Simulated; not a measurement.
## EuGa4: geometry relaxation (part 1 of 3)

EuGa4 (I4/mmm, 5 atoms in the cell), computed with DFT PBE, scalar-relativistic, plane waves, PAW, spin-polarised.

The structure was built on a prototype by a generator; it need not be a known phase. Figures and captions count atoms from 1; the log counts them from 0 in places.

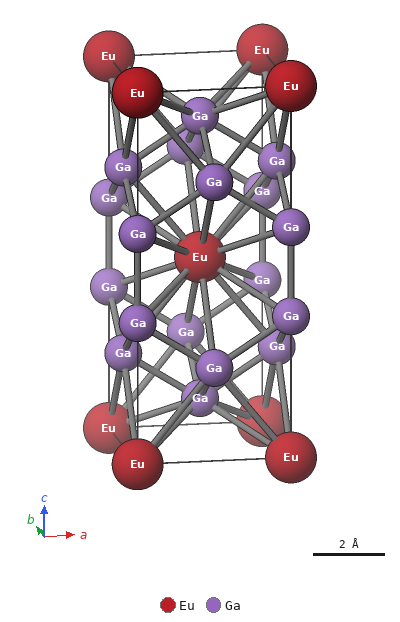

The structure as given in the input (ball-and-stick view of the cell 2 times as large as that of the calculation, set on its symmetry axes, seen slightly off an axis). An atom can appear more than once, as a periodic image.

Summary:

| quantity | value |
| --- | --- |
| outcome | converged |
| space group (tolerance 0.01 Å) | I4/mmm (139) |
| electrons treated | 69 |
| free energy | −23900.7882 eV |
| Fermi energy | 10.996 eV |
| gap on the k-point mesh | none (metallic) |
| net moment of the cell | 6.87 μB |
| integrated absolute moment | 7.10 μB |
| pressure | 0.00 GPa |
| final volume | 104.33 Å³ |
| largest force (length of the vector) at the end | 0.002 eV/Å |
| final cell | a = 6.164 Å, b = 6.164 Å, c = 6.164 Å, α = 137.84°, β = 137.84°, γ = 61.15° |
| hardware | 8 threads of Arm Neoverse V1, 24 GiB of memory available, shared host |
| wall time | 65 s (CPU time 8.3 min) |
| peak memory | 1.1 GiB |

Remarks:

The electronic state found may not be the lowest one.

Input file:
```yaml
crystal:
  lattice:
    - [-2.20977726, 2.20977726, 5.41468601]
    - [2.20977726, -2.20977726, 5.41468601]
    - [2.20977726, 2.20977726, -5.41468601]
  atoms:
    - { symbol: Eu, position: [0.0, 0.0, 0.0], spin: 7.51 }
    - { symbol: Ga, position: [0.75, 0.25, 0.5] }
    - { symbol: Ga, position: [0.25, 0.75, 0.5] }
    - { symbol: Ga, position: [0.38, 0.38, 0.0] }
    - { symbol: Ga, position: [0.62, 0.62, 0.0] }
basis:
  ecutwfc: 420
kpoints:
  mp_grid: { grid: [10, 10, 10] }
hamiltonian:
  xc: pbe
scf:
  occupations: { method: gaussian, width: 0.05 }
  lower_state_search: "off"
output:
  forces: true
  stress: true
  eigenvalues: true
  populations: true
  hubbard: { sites: [{ species: Eu, l: f }] }
magnetization:
  spin_polarized: true
relax:
  adjacent_minimum: "off"
  f_tol: 0.005
  max_steps: 80
  cell: { stress_tol: 0.05 }
```

Command:
```bash
dft run input.yaml --threads 8 --pin off --max-ram 14336MiB --backend cpu --events-out ev --progress --plain --runs-dir out
```

The program's output:
```
basis.fft_grid_basis auto: the FFT boxes are laid along the combinations [[1, 0, 1], [0, 1, 1], [0, 0, 1]] of the cell's own vectors, 4.420, 4.420 and 6.252 Å long. The dense box has 30×30×45 points. Along the cell's own vectors, as sized, it would have 45×45×45, 2.25 times as many. Of the 16 symmetry operations that the crystal satisfies within crystal.symmetry.tolerance (time reversal apart; of a slab, those that keep its plane) the dense box along the cell's own vectors carries 16, and the one as laid loses 12 of those. basis.fft_grid_basis: typed keeps the cell's own vectors: state it where this run's energies or levels are differenced outside the engine with another run's, or held beside a run that keeps those vectors.
Eu: projections on atomic orbitals take those of the free atom [Kr 4d10] 4f7 5s2 5p6 5d0 6s2, of charge +0.00 (hamiltonian.pseudopotentials.projection_atoms); the dataset's partial waves leave at most 1.0e-3 of an orbital's norm unspanned inside its sphere
Engine: dft, aarch64-unknown-linux-gnu
Pseudopotentials: kind: paw
Pseudopotential: Eu, paw, valence charge 17, recommended cutoff 420 eV (normal), Eu.paw
Pseudopotential: Ga, paw, valence charge 13, recommended cutoff 420 eV (normal), Ga.paw
Functional definition: PBE
  parameter kappa = 0.804
  parameter beta = 0.06672455060314922
  exchange = pbe_x(kappa = kappa, mu = beta*pi^2/3)
  correlation = pbe_c(beta = beta)
Crystal: 5 atoms, lattice volume = 105.762 Å³
Basis set: ecut = 420 eV, 2115 PW (Γ), FFT grids on a1+a3, a2+a3, a3, exchange–correlation on 60×60×90 points (8 copies of the dense FFT grid, shifted against one another)
Bands: 46, of which v1, the nominal top of the filled ones, is band 35 counted from 1 (34 counted from 0)
Symmetry: 16 space group operations
Space group: I4/mmm (ITA 139), of the structure as read, at distance tolerance 4.7e-5 Å
Magnetic group: BNS 139.531 (UNI 1191), of the structure as read, at distance tolerance 4.7e-5 Å
k-points: 102 of 1000
Non-local potential: Eu, projectors of the file, l = 0: 3, l = 1: 2, l = 2: 2, l = 3: 3
Non-local potential: Ga, projectors of the file, l = 0: 2, l = 1: 2, l = 2: 3, l = 3: 1
PAW form: soft (Blöchl's): semilocal exchange-correlation on the pseudo side does not see the compensation charge
PAW one-centre angular grid: Eu, 590 points (default); XC on 64 Gauss nodes
PAW one-centre angular grid: Ga, 590 points (default); XC on 64 Gauss nodes
Initial density: superposition of atomic densities (chi_scale 0.1, normalization cell)
Starting moments: Σ|m| = 7.51 μB on 1 of 5 sites
Initial wavefunctions: pseudopotential atomic-orbital guess
Functional: x = pbe(κ = 0.804, μ = 0.2195149727645171), c = pbe(β = 0.06672455060314922)
SCF iter   1: F=—  HF=-23898.795462 eV  |F-HF|=—  |Δ(HF+E_count)|=         —  Δρ=1.89e-1 (↑1.89e-1 ↓1.41e-1)  dr2=3.03e0  dr2_m=2.62e1  M=7.243 μB ∫|m|=7.493 μB  β_m=1.00  ethr=3.10e-3  ⟨swp⟩=6.4  Hψ=34752  notcnv=0  defer=1
preconditioner: auto → Kerker (q_TF=auto, 2.541 Å⁻¹)  [metal: Δε(μ)=0.003 eV  Ē_g=13.678 eV  σ=0.050 eV  W_gap=0.03  n_scr=32 (ndim 8)  ℏωp=29.6 eV  f_vac=0.000  D(μ)=1.54/eV (n_scr^D=10)]
spin=Collinear: Kerker preconditioning applied to the charge; magnetization (m = ρ↑ − ρ↓) channel mixes plain (no charge-response kernel on spin).
SCF iter   2: F=—  HF=-23893.256763 eV  |F-HF|=—  |Δ(HF+E_count)|=    5.54e0  Δρ=3.02e-2 (↑3.02e-2 ↓1.72e-2)  dr2=5.26e-1  dr2_m=4.24e-1  M=6.998 μB ∫|m|=7.251 μB  β_m=1.00  ethr=3.10e-3  ⟨swp⟩=3.2  Hψ=24673  notcnv=0  defer=589
SCF iter   3: F=—  HF=-23895.600608 eV  |F-HF|=—  |Δ(HF+E_count)|=    2.34e0  Δρ=7.64e-3 (↑7.64e-3 ↓6.92e-3)  dr2=1.33e-1  dr2_m=5.92e-3  M=6.890 μB ∫|m|=7.121 μB  β_m=0.30  ethr=7.63e-4  ⟨swp⟩=3.0  Hψ=20553  notcnv=0  defer=614
SCF iter   4: F=—  HF=-23898.072355 eV  |F-HF|=—  |Δ(HF+E_count)|=    2.47e0  Δρ=9.29e-3 (↑9.29e-3 ↓4.42e-3)  dr2=1.42e-1  dr2_m=1.49e-2  M=6.967 μB ∫|m|=7.176 μB  β_m=1.00  ethr=1.92e-4  ⟨swp⟩=3.1  Hψ=19103  notcnv=0  defer=599
SCF iter   5: F=—  HF=-23899.590854 eV  |F-HF|=—  |Δ(HF+E_count)|=    1.52e0  Δρ=1.58e-2 (↑1.58e-2 ↓2.86e-3)  dr2=2.26e-1  dr2_m=7.81e-2  M=6.800 μB ∫|m|=6.996 μB  β_m=0.30  ethr=1.92e-4  ⟨swp⟩=3.6  Hψ=22424  notcnv=0  defer=627
SCF iter   6: F=—  HF=-23900.168429 eV  |F-HF|=—  |Δ(HF+E_count)|=   5.78e-1  Δρ=3.73e-3 (↑3.73e-3 ↓2.74e-3)  dr2=3.10e-2  dr2_m=1.44e-3  M=6.923 μB ∫|m|=7.126 μB  β_m=1.00  ethr=1.92e-4  ⟨swp⟩=3.0  Hψ=15873  notcnv=0  defer=622
SCF iter   7: F=—  HF=-23900.529971 eV  |F-HF|=—  |Δ(HF+E_count)|=   3.62e-1  Δρ=1.09e-2 (↑1.09e-2 ↓1.06e-3)  dr2=1.17e-1  dr2_m=3.37e-2  M=6.816 μB ∫|m|=7.022 μB  β_m=0.30  ethr=4.49e-5  ⟨swp⟩=3.2  Hψ=20370  notcnv=0  defer=607
SCF iter   8: F=—  HF=-23900.637651 eV  |F-HF|=—  |Δ(HF+E_count)|=   1.08e-1  Δρ=1.03e-3 (↑1.03e-3 ↓6.06e-4)  dr2=2.97e-4  dr2_m=5.13e-4  M=6.889 μB ∫|m|=7.101 μB  β_m=1.00  ethr=4.49e-5  ⟨swp⟩=2.4  Hψ=15257  notcnv=0  defer=607
SCF iter   9: F=—  HF=-23900.698990 eV  |F-HF|=—  |Δ(HF+E_count)|=   6.13e-2  Δρ=2.15e-3 (↑2.15e-3 ↓4.01e-4)  dr2=5.61e-3  dr2_m=8.50e-4  M=6.905 μB ∫|m|=7.120 μB  β_m=1.00  ethr=4.31e-7  ⟨swp⟩=3.0  Hψ=18078  notcnv=0  defer=612
SCF iter  10: F=—  HF=-23900.729837 eV  |F-HF|=—  |Δ(HF+E_count)|=   3.08e-2  Δρ=7.26e-4 (↑7.26e-4 ↓3.24e-4)  dr2=1.03e-3  dr2_m=8.10e-5  M=6.898 μB ∫|m|=7.114 μB  β_m=1.00  ethr=4.31e-7  ⟨swp⟩=2.5  Hψ=17264  notcnv=0  defer=612
SCF iter  11: F=—  HF=-23900.745240 eV  |F-HF|=—  |Δ(HF+E_count)|=   1.54e-2  Δρ=6.44e-4 (↑6.44e-4 ↓2.16e-4)  dr2=7.37e-4  dr2_m=6.23e-5  M=6.898 μB ∫|m|=7.113 μB  β_m=0.30  ethr=4.31e-7  ⟨swp⟩=2.0  Hψ=17001  notcnv=0  defer=611
Mixer restart at iter 11: flushing history
spin-set hold released at iteration 11 (site moments contracting): the magnetisation degrees of freedom join the quasi-Newton model from the next iteration; the mixer history was flushed
SCF iter  12: F=—  HF=-23900.751898 eV  |F-HF|=—  |Δ(HF+E_count)|=   6.66e-3  Δρ=4.98e-4 (↑4.98e-4 ↓2.33e-4)  dr2=6.57e-5  dr2_m=1.27e-4  M=6.891 μB ∫|m|=7.107 μB  β_m=0.49  ethr=4.31e-7  ⟨swp⟩=2.3  Hψ=17125  notcnv=0  defer=611
SCF iter  13: F=—  HF=-23900.758829 eV  |F-HF|=—  |Δ(HF+E_count)|=   6.93e-3  Δρ=2.29e-3 (↑2.29e-3 ↓2.23e-4)  dr2=6.31e-3  dr2_m=1.11e-3  M=6.910 μB ∫|m|=7.124 μB  β_m=0.38  ethr=9.52e-8  ⟨swp⟩=3.0  Hψ=22460  notcnv=0  defer=613
SCF iter  14: F=—  HF=-23900.758697 eV  |F-HF|=—  |Δ(HF+E_count)|=   1.31e-4  Δρ=4.33e-4 (↑4.33e-4 ↓1.46e-4)  dr2=8.49e-5  dr2_m=8.03e-5  M=6.891 μB ∫|m|=7.107 μB  β_m=0.69  ethr=9.52e-8  ⟨swp⟩=2.9  Hψ=19210  notcnv=0  defer=608
SCF iter  15: F=—  HF=-23900.758722 eV  |F-HF|=—  |Δ(HF+E_count)|=   2.42e-5  Δρ=3.62e-4 (↑3.62e-4 ↓3.98e-5)  dr2=1.15e-4  dr2_m=3.80e-5  M=6.890 μB ∫|m|=7.106 μB  β_m=0.85  ethr=9.52e-8  ⟨swp⟩=2.0  Hψ=9648  notcnv=0  defer=606
SCF iter  16: F=—  HF=-23900.758712 eV  |F-HF|=—  |Δ(HF+E_count)|=   9.85e-6  Δρ=7.88e-6 (↑7.88e-6 ↓5.45e-6)  dr2=5.69e-8  dr2_m=2.73e-8  M=6.893 μB ∫|m|=7.108 μB  β_m=0.79  ethr=9.52e-8  ⟨swp⟩=2.0  Hψ=9837  notcnv=0  defer=606
SCF iter  17: F=—  HF=-23900.758712 eV  |F-HF|=—  |Δ(HF+E_count)|=   9.44e-8  Δρ=1.00e-5 (↑1.00e-5 ↓2.92e-6)  dr2=1.17e-7  dr2_m=2.09e-8  M=6.893 μB ∫|m|=7.109 μB  β_m=0.90  ethr=8.24e-11  ⟨swp⟩=11.8  Hψ=45480  notcnv=0
SCF iter  18: F=-23900.758712 eV  HF=-23900.758712 eV  |F-HF|=4.68e-8  |Δ(HF+E_count)|=   1.10e-8  Δρ=4.34e-6 (↑4.34e-6 ↓2.14e-6)  dr2=3.00e-8  dr2_m=2.61e-9  M=6.893 μB ∫|m|=7.109 μB  ethr=8.24e-11  ⟨swp⟩=2.5  Hψ=32064  notcnv=0
SCF 1 converged in 18 iterations: F = -23900.758712 eV  dr2 = 3.00e-8
  greatest PAW one-centre occupation: 1.000 electrons in one spin orbital (limit 2), on the Eu atom at site 0 (counted from 0), in its partial waves of l = 0
relax step   1: F+E_penalty+E_count = -23900.75871173 eV  Δ(F+E_penalty+E_count) = +0.000e0 eV  max|allowed force component| = 4.565e-1 eV/Å  Δτ_max = 0.0000 Å  P = -0.583 GPa  Ω = 105.762 Å³  (18 SCF iters, dr2 threshold 1.00e-7 eV, accepted)
Crystal: 5 atoms, lattice volume = 104.528 Å³
Basis set: ecut = 420 eV, 2081 PW (Γ), FFT grids on a1+a3, a2+a3, a3, exchange–correlation on 60×60×90 points (8 copies of the dense FFT grid, shifted against one another)
Initial density: handed on by an earlier stage of this run
Starting moments: Σ|m| = 7.51 μB on 1 of 5 sites; this step starts from the density that it was given
Initial wavefunctions: those handed on with the density
iter 1 solved again at ethr=8.74e-6 eV; its pass at ethr=3.10e-3 eV (dr2=6.03e-3 eV) is discarded
SCF iter   1: F=—  HF=-23900.786559 eV  |F-HF|=—  |Δ(HF+E_count)|=         —  Δρ=2.14e-3 (↑2.14e-3 ↓1.97e-3)  dr2=6.07e-3  dr2_m=3.09e-3  M=6.887 μB ∫|m|=7.114 μB  β_m=0.30  ethr=8.74e-6  ⟨swp⟩=2.0  Hψ=47303  notcnv=0
preconditioner: auto → Kerker (q_TF=auto, 2.546 Å⁻¹)  [metal: Δε(μ)=0.006 eV  Ē_g=14.930 eV  σ=0.050 eV  W_gap=0.07  n_scr=32 (ndim 8)  ℏωp=29.7 eV  f_vac=0.000  D(μ)=2.06/eV (n_scr^D=10)]
spin=Collinear: Kerker preconditioning applied to the charge; magnetization (m = ρ↑ − ρ↓) channel mixes plain (no charge-response kernel on spin).
SCF iter   2: F=—  HF=-23900.787108 eV  |F-HF|=—  |Δ(HF+E_count)|=   5.49e-4  Δρ=1.49e-3 (↑1.49e-3 ↓1.44e-3)  dr2=3.69e-3  dr2_m=1.53e-3  M=6.884 μB ∫|m|=7.111 μB  β_m=0.65  ethr=8.74e-6  ⟨swp⟩=1.0  Hψ=9384  notcnv=0
SCF iter   3: F=—  HF=-23900.787910 eV  |F-HF|=—  |Δ(HF+E_count)|=   8.02e-4  Δρ=1.29e-3 (↑1.29e-3 ↓2.10e-4)  dr2=2.16e-3  dr2_m=4.15e-4  M=6.887 μB ∫|m|=7.115 μB  β_m=0.47  ethr=5.34e-6  ⟨swp⟩=2.0  Hψ=17951  notcnv=0
SCF iter   4: F=—  HF=-23900.787638 eV  |F-HF|=—  |Δ(HF+E_count)|=   2.72e-4  Δρ=4.44e-4 (↑4.44e-4 ↓1.41e-4)  dr2=2.55e-4  dr2_m=4.91e-5  M=6.876 μB ∫|m|=7.104 μB  β_m=0.46  ethr=3.12e-6  ⟨swp⟩=2.0  Hψ=12380  notcnv=0
SCF iter   5: F=—  HF=-23900.787603 eV  |F-HF|=—  |Δ(HF+E_count)|=   3.52e-5  Δρ=1.05e-4 (↑1.05e-4 ↓9.11e-5)  dr2=5.60e-5  dr2_m=2.92e-6  M=6.878 μB ∫|m|=7.106 μB  β_m=0.58  ethr=3.69e-7  ⟨swp⟩=1.5  Hψ=10098  notcnv=0
SCF iter   6: F=—  HF=-23900.787592 eV  |F-HF|=—  |Δ(HF+E_count)|=   1.10e-5  Δρ=3.89e-5 (↑3.89e-5 ↓2.92e-5)  dr2=7.38e-6  dr2_m=3.63e-7  M=6.878 μB ∫|m|=7.105 μB  β_m=0.79  ethr=8.12e-8  ⟨swp⟩=2.0  Hψ=12682  notcnv=0
SCF iter   7: F=—  HF=-23900.787592 eV  |F-HF|=—  |Δ(HF+E_count)|=   5.30e-7  Δρ=4.56e-5 (↑4.56e-5 ↓1.05e-5)  dr2=3.44e-6  dr2_m=4.26e-7  M=6.878 μB ∫|m|=7.105 μB  β_m=0.86  ethr=1.07e-8  ⟨swp⟩=2.9  Hψ=16448  notcnv=0
iter 8 did not close the SCF: its close was put off until two iterations running show no level that it waits for move by more than its bar (scf_convergence_deferred on its scf_iter line)
SCF iter   8: F=-23900.787591 eV  HF=-23900.787591 eV  |F-HF|=3.04e-7  |Δ(HF+E_count)|=   2.18e-7  Δρ=7.70e-6 (↑7.70e-6 ↓6.24e-6)  dr2=1.37e-7  dr2_m=8.37e-9  M=6.878 μB ∫|m|=7.105 μB  β_m=0.70  ethr=7.25e-10  ⟨swp⟩=4.0  Hψ=41059  notcnv=0
iter 9 did not close the SCF: its close was put off until two iterations running show no level that it waits for move by more than its bar (scf_convergence_deferred on its scf_iter line)
SCF iter   9: F=-23900.787591 eV  HF=-23900.787591 eV  |F-HF|=7.06e-8  |Δ(HF+E_count)|=   1.00e-7  Δρ=1.02e-5 (↑1.02e-5 ↓2.46e-6)  dr2=9.94e-8  dr2_m=2.65e-8  M=6.878 μB ∫|m|=7.105 μB  β_m=0.85  ethr=1.98e-10  ⟨swp⟩=2.8  Hψ=31991  notcnv=0
SCF iter  10: F=-23900.787591 eV  HF=-23900.787591 eV  |F-HF|=2.20e-8  |Δ(HF+E_count)|=   1.18e-9  Δρ=3.66e-6 (↑3.66e-6 ↓1.02e-6)  dr2=2.25e-8  dr2_m=2.53e-9  M=6.878 μB ∫|m|=7.105 μB  ethr=1.44e-10  ⟨swp⟩=1.9  Hψ=28426  notcnv=0
SCF 2 converged in 10 iterations: F = -23900.787591 eV  dr2 = 2.25e-8
relax step   2: F+E_penalty+E_count = -23900.78759120 eV  Δ(F+E_penalty+E_count) = -2.888e-2 eV  max|allowed force component| = 4.454e-2 eV/Å  Δτ_max = 0.0319 Å  P = -0.138 GPa  Ω = 104.528 Å³  energy of the carried Pulay correction = +4.729e-4 eV  (10 SCF iters, dr2 threshold 5.00e-7 eV, accepted)
Crystal: 5 atoms, lattice volume = 104.208 Å³
iter 1 solved again at ethr=2.80e-7 eV; its pass at ethr=3.10e-3 eV (dr2=1.93e-4 eV) is discarded
SCF iter   1: F=—  HF=-23900.788361 eV  |F-HF|=—  |Δ(HF+E_count)|=         —  Δρ=8.27e-4 (↑8.27e-4 ↓7.78e-4)  dr2=1.92e-4  dr2_m=5.68e-4  M=6.871 μB ∫|m|=7.102 μB  β_m=0.30  ethr=2.80e-7  ⟨swp⟩=3.0  Hψ=51177  notcnv=0
preconditioner: auto → Kerker (q_TF=auto, 2.547 Å⁻¹)  [metal: Δε(μ)=0.014 eV  Ē_g=14.953 eV  σ=0.050 eV  W_gap=0.16  n_scr=32 (ndim 8)  ℏωp=29.8 eV  f_vac=0.000  D(μ)=2.03/eV (n_scr^D=10)]
spin=Collinear: Kerker preconditioning applied to the charge; magnetization (m = ρ↑ − ρ↓) channel mixes plain (no charge-response kernel on spin).
SCF iter   2: F=—  HF=-23900.788558 eV  |F-HF|=—  |Δ(HF+E_count)|=   1.97e-4  Δρ=6.74e-4 (↑6.74e-4 ↓5.69e-4)  dr2=1.38e-4  dr2_m=3.52e-4  M=6.874 μB ∫|m|=7.105 μB  β_m=0.46  ethr=2.78e-7  ⟨swp⟩=2.0  Hψ=13726  notcnv=0
SCF iter   3: F=—  HF=-23900.788713 eV  |F-HF|=—  |Δ(HF+E_count)|=   1.55e-4  Δρ=4.39e-4 (↑4.39e-4 ↓3.43e-4)  dr2=1.45e-4  dr2_m=1.11e-4  M=6.870 μB ∫|m|=7.101 μB  β_m=0.53  ethr=2.00e-7  ⟨swp⟩=2.0  Hψ=13838  notcnv=0
SCF iter   4: F=—  HF=-23900.788781 eV  |F-HF|=—  |Δ(HF+E_count)|=   6.73e-5  Δρ=3.26e-5 (↑3.26e-5 ↓2.77e-5)  dr2=3.86e-6  dr2_m=3.13e-7  M=6.871 μB ∫|m|=7.103 μB  β_m=0.56  ethr=2.00e-7  ⟨swp⟩=2.0  Hψ=14242  notcnv=0
SCF iter   5: F=—  HF=-23900.788781 eV  |F-HF|=—  |Δ(HF+E_count)|=   2.54e-8  Δρ=1.98e-5 (↑1.98e-5 ↓1.56e-5)  dr2=1.17e-6  dr2_m=1.03e-7  M=6.871 μB ∫|m|=7.103 μB  β_m=0.72  ethr=5.60e-9  ⟨swp⟩=2.4  Hψ=15545  notcnv=0
SCF iter   6: F=-23900.788781 eV  HF=-23900.788781 eV  |F-HF|=1.63e-7  |Δ(HF+E_count)|=   5.48e-8  Δρ=1.01e-5 (↑1.01e-5 ↓3.35e-6)  dr2=2.08e-7  dr2_m=2.01e-8  M=6.871 μB ∫|m|=7.103 μB  ethr=7.25e-10  ⟨swp⟩=6.4  Hψ=41226  notcnv=0
SCF 3 converged in 6 iterations: F = -23900.788781 eV  dr2 = 2.08e-7
relax step   3: F+E_penalty+E_count = -23900.78878063 eV  Δ(F+E_penalty+E_count) = -1.189e-3 eV  max|allowed force component| = 2.307e-2 eV/Å  Δτ_max = 0.0015 Å  P = +0.046 GPa  Ω = 104.208 Å³  energy of the carried Pulay correction = +5.962e-4 eV  (6 SCF iters, dr2 threshold 5.00e-7 eV, accepted)
Crystal: 5 atoms, lattice volume = 104.330 Å³
iter 1 solved again at ethr=7.91e-8 eV; its pass at ethr=3.10e-3 eV (dr2=5.46e-5 eV) is discarded
```
